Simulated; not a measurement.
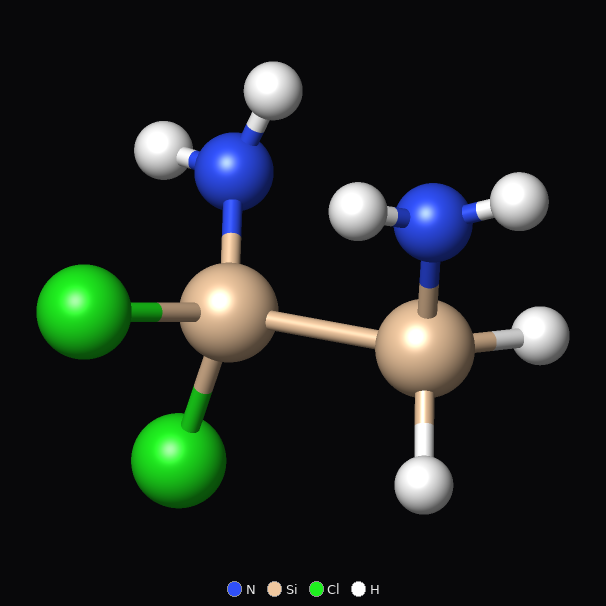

The picture comes from a calculation with the program.

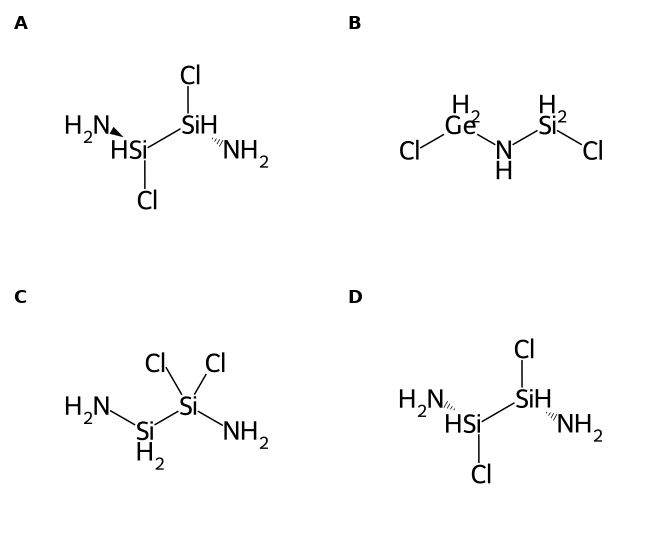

Question: Which structural formula matches the 3D model?

Answer: C, `N[SiH2][Si](N)(Cl)Cl`.

Time and hardware: 4 timed runs behind this took 64 s to 2.1 min of wall time each, on one NVIDIA H100 GPU, with 2 threads of AMD EPYC 7R13. Shared hosts and GPUs; development build.
